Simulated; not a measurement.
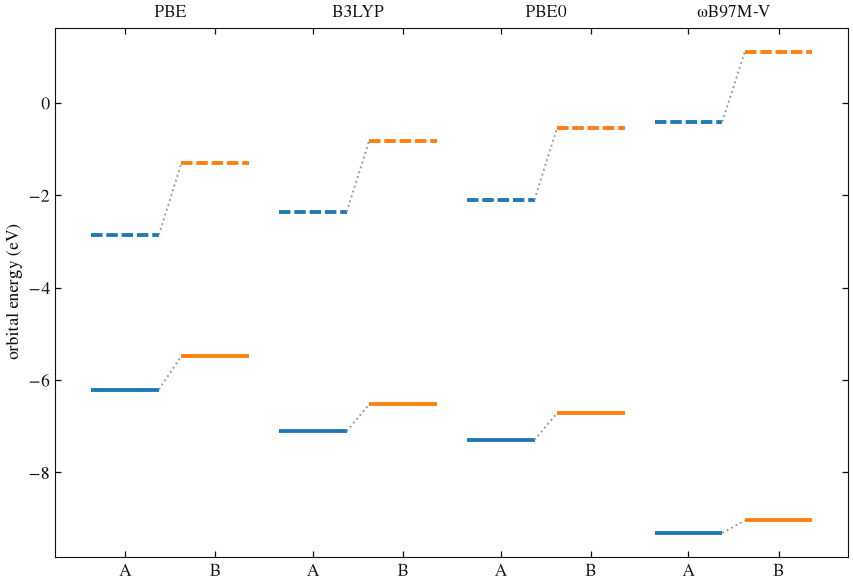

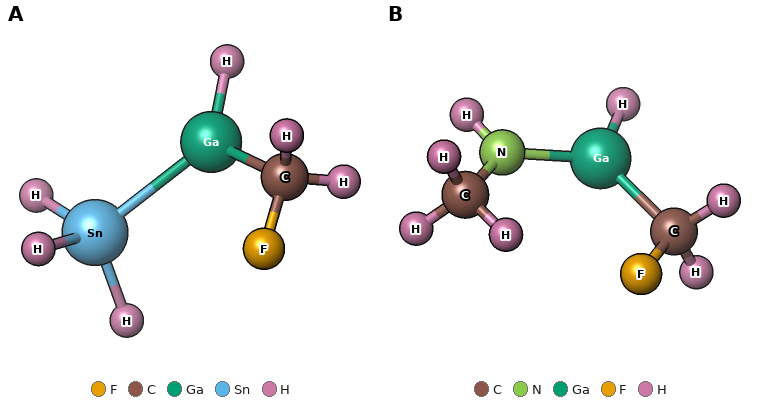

One change: A, CH₆FGaSn (SMILES F[CH2][GaH][SnH3]), becomes B, C₂H₇FGaN (SMILES C[NH][GaH][CH2]F). SnH₃ on Ga is replaced by CH₄N (bound through N). HOMO (solid) and LUMO (dashed) computed in def2-TZVPP at PBE0-D4/def2-TZVP geometries, both minima by their frequencies, gas phase. Empty levels above zero depend strongly on the basis.

Q: What does the change do to HOMO and LUMO?

A: PBE: the HOMO rises by 0.73 eV, the LUMO rises by 1.55 eV, and the separation goes from 3.35 to 4.17 eV. B3LYP: the HOMO rises by 0.59 eV, the LUMO rises by 1.54 eV, and the separation goes from 4.75 to 5.71 eV. PBE0: the HOMO rises by 0.58 eV, the LUMO rises by 1.55 eV, and the separation goes from 5.20 to 6.17 eV. ωB97M-V: the HOMO rises by 0.27 eV, the LUMO rises by 1.52 eV, and the separation goes from 8.90 to 10.15 eV.

Q: Do the functionals agree on the effect?

A: They agree on the direction for both levels; the HOMO shift lies between 0.27 and 0.73 eV and the LUMO shift between 1.52 and 1.55 eV, while the separations themselves differ by up to 6.0 eV between functionals.

Known limits of this run: core potentials past krypton; spin-orbit coupling is left out, and with Sn it can shift these values; one conformer of each flexible molecule.
